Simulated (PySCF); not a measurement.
## Run report: RhN$_{2}$ (charge −1), frequency calculation

The run: frequency calculation of RhN$_{2}$, charge −1, multiplicity 5. Method and program: UKS-based PBE0, Rh def2-SVPD with ECP28, N def2-SVPD; non-relativistic Hamiltonian with a scalar-relativistic core potential; density fitting (PySCF 2.14.0).

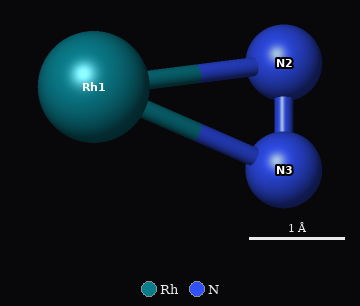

*The input geometry (ball-and-stick view, seen at an oblique angle; atoms are numbered from 1 in the order of the input). Sticks mark near contacts.*

### Key numbers

```json
{"quantity": "outcome", "value": "converged"}
{"quantity": "total energy", "value": "−219.753513 hartree"}
{"quantity": "⟨S²⟩", "value": "6.005"}
{"quantity": "zero-point energy", "value": "0.005080 hartree"}
{"quantity": "wavenumbers, lowest and highest", "value": "164 and 1857 cm⁻¹"}
{"quantity": "hardware", "value": "2 threads of Arm Neoverse V1, 24 GiB of memory available, shared host"}
{"quantity": "wall time", "value": "40 s (CPU time 73 s)"}
{"quantity": "peak memory", "value": "0.73 GiB"}
```

### Notes

The highest filled orbital lies above zero: either the extra electron isn't bound at this level, or the self-interaction error of the functional lifts the level.

### Input file
```python
from pyscf import gto, scf, dft
mol = gto.M(atom='''
Rh    -0.000000     0.000000    -0.503915
N      0.581264    -0.000000     1.856248
N     -0.581264     0.000000     1.856248''',
    basis={'Rh': 'def2-SVPD', 'N': 'def2-SVPD'},
    ecp={'Rh': 'def2-SVPD'},
    charge=-1, spin=4)
mf = dft.UKS(mol, xc='PBE0')
mf.grids.atom_grid = (75, 302)
aux = {'Rh': 'def2-universal-JKFIT', 'N': 'def2-universal-JKFIT'}
mf = mf.density_fit(auxbasis=aux)
mf.conv_tol = 1e-09
mf.diis_space = 10
mf.max_cycle = 60
mf.verbose = 4
mf.kernel()
```

The script is an equivalent of the set-up of the self-consistent field. The run itself was carried out by a driver, which started from the orbitals of the step before it where there was one and computed the further properties.

Command:
```bash
OMP_NUM_THREADS=2 python axn.py task.json out
```

### The program's output
```
init E= -219.753512874875
  alpha nocc = 18  HOMO = 0.0622097579994758  LUMO = 0.164606365087112
  beta  nocc = 14  HOMO = -0.053259698654384  LUMO = 0.0998409438643586
  HOMO = 0.0622097579995  LUMO = 0.0998409438644  gap/eV = 1.02400
cycle= 1 E= -219.753512874886  delta_E= -1.19e-11  |g|= 2.87e-06  |ddm|= 1.22e-05
  alpha nocc = 18  HOMO = 0.0622088590460379  LUMO = 0.164606458177203
  beta  nocc = 14  HOMO = -0.0532592841605066  LUMO = 0.099841308357108
  HOMO = 0.062208859046  LUMO = 0.0998413083571  gap/eV = 1.02403
Extra cycle  E= -219.753512874885  delta_E= 1.53e-12  |g|= 4.91e-06  |ddm|= 1.61e-05
converged SCF energy = -219.753512874885  <S^2> = 6.0047293  2S+1 = 5.0018913
```

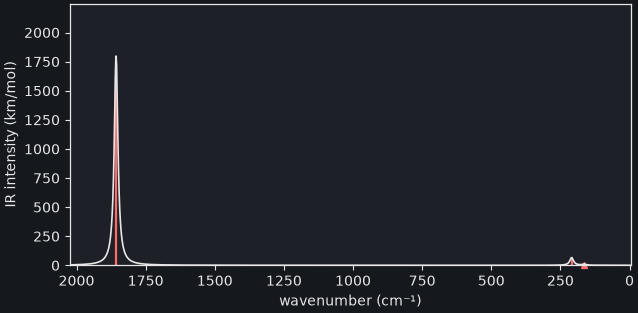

*Harmonic infrared spectrum, unscaled: sticks (degenerate modes added up, dark ones marked on the axis) with a Lorentzian envelope of 16 cm⁻¹ full width, scaled to the tallest stick.*

3 modes from 164 to 1857 cm⁻¹, none imaginary. The strongest line is at 1857 cm⁻¹ (1798 km/mol). All modes, in cm⁻¹ (km/mol): 164 (9.1), 209 (67), 1857 (1798).
